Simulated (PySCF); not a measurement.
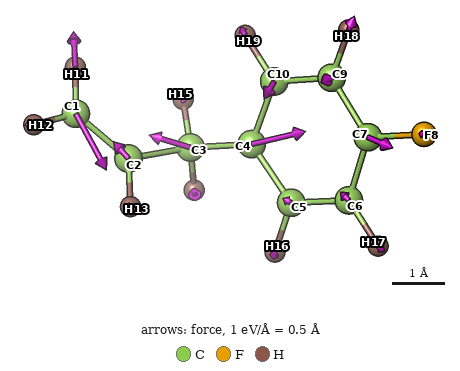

Starting geometry of C9H9F with the computed forces as purple arrows. A ball-and-stick model, seen at a tilt.

The start comes from GFN2-xTB. Its atoms were then displaced at random by about 0.01 Å.

These are results of PBE0-D3(BJ)/def2-SVP geometry optimisation, gas phase in PySCF 2.14.0, density-fitted response routines, not measurements. 

### What follows when this structure is relaxed?

It isn't relaxed: the largest force vector, on a C atom, is 2.63 eV/Å. The final displacements have little in common with the starting forces (cosine between the two patterns 0.02). The largest move after the best rigid fit is that of an H atom, 0.76 Å. Largest moves by element: H 0.76 Å, C 0.43 Å, F 0.26 Å. Among the contacts that change: C–C 1.459 → 1.511 Å, C–H 1.052 → 1.095 Å, C–H 1.082 → 1.103 Å, C–H 1.073 → 1.092 Å. Bond angles that change, for instance: C–C–C 108.6° → 113.1°, H–C–H 109.8° → 106.4°, C–C–H 122.0° → 119.2°. Among other motions, torsion angles change about C–C by about 35°. Over 12 geometry steps the energy falls by 17.8 kJ/mol. Cost: 3.5 min on 1 thread of Arm Neoverse V2, on a shared host.
